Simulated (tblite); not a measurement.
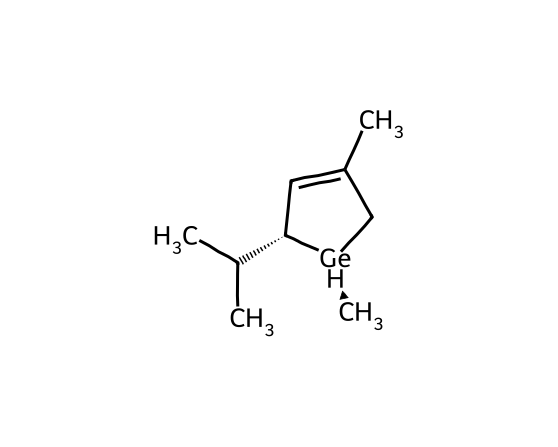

The drawing above gives the connectivity. The geometry was computed by an optimisation with GFN2-xTB. A GFN2-xTB frequency run at this geometry shows a minimum.

Describe the 3D structure.

Formula C₉H₁₈Ge. Its SMILES string is `CC1=C[C@@H](C(C)C)[Ge@H]([CH3])[CH2]1`. Among its groups: alkene. The point group is C1. Coordination, clear cases only: 7 C tetrahedral; 2 C trigonal planar.

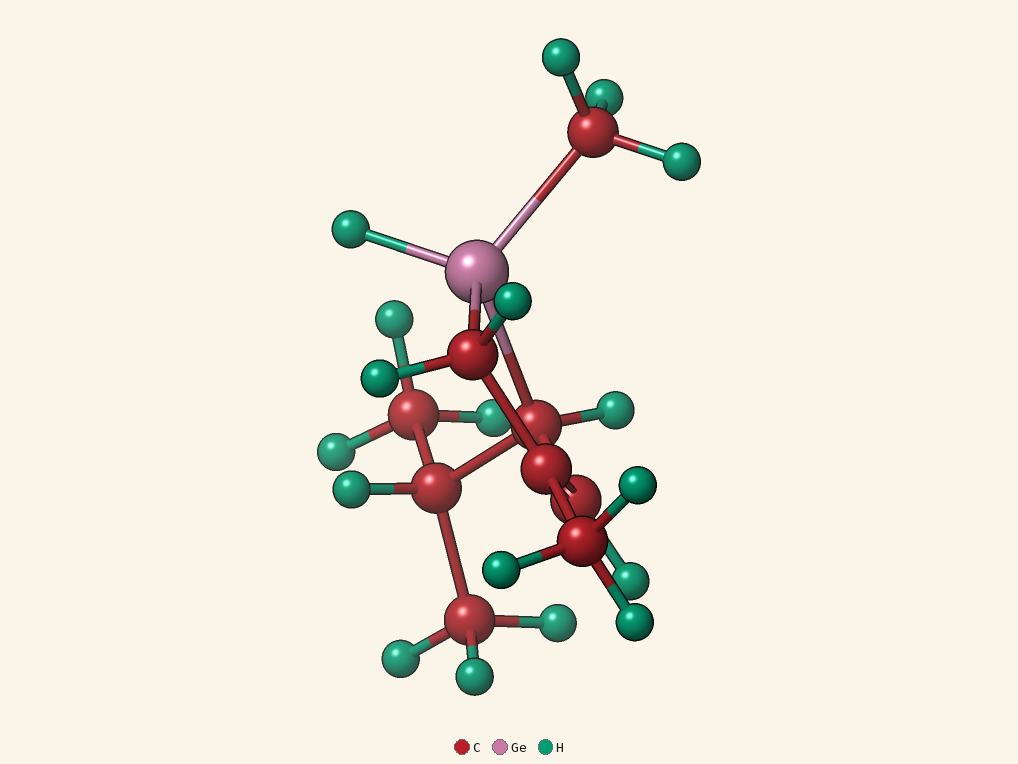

The GFN2-xTB harmonic vibrations run behind this (28 atoms in its input) took 4.5 s of wall time on one thread of AMD EPYC, with a peak memory of 0.18 GiB. The host was shared, so the time is rough.
